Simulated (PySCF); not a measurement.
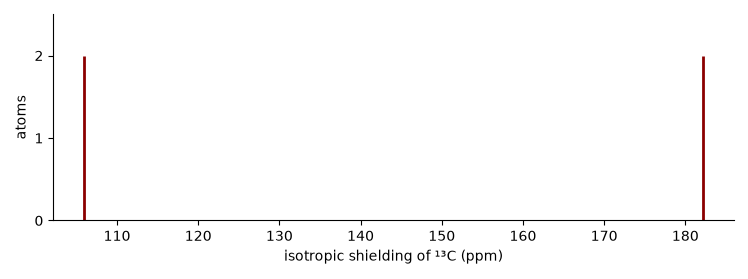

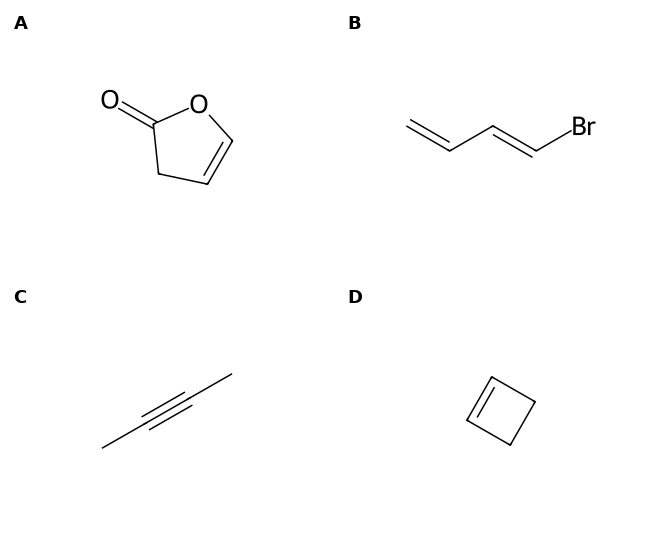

The sticks are computed shieldings of one of the molecules, for one fixed geometry (GFN2-xTB) with near-equal lines merged to their mean. Low shielding means a high chemical shift. Method: GIAO PBE0/pcSseg-1 NMR shielding, non-relativistic, gas phase (PySCF 2.14.0).

### Which molecule gives this pattern?

C, `CC#CC`. Its 4 C atoms give lines at 105.9 (2 atoms), 182.1 (2 atoms) ppm.

Run times: 4 timed runs behind this (PBE0/pcSseg-1 NMR shielding; inputs of 10 atoms) took 4.1 to 11 s of wall time each, on one thread (processor not recorded).
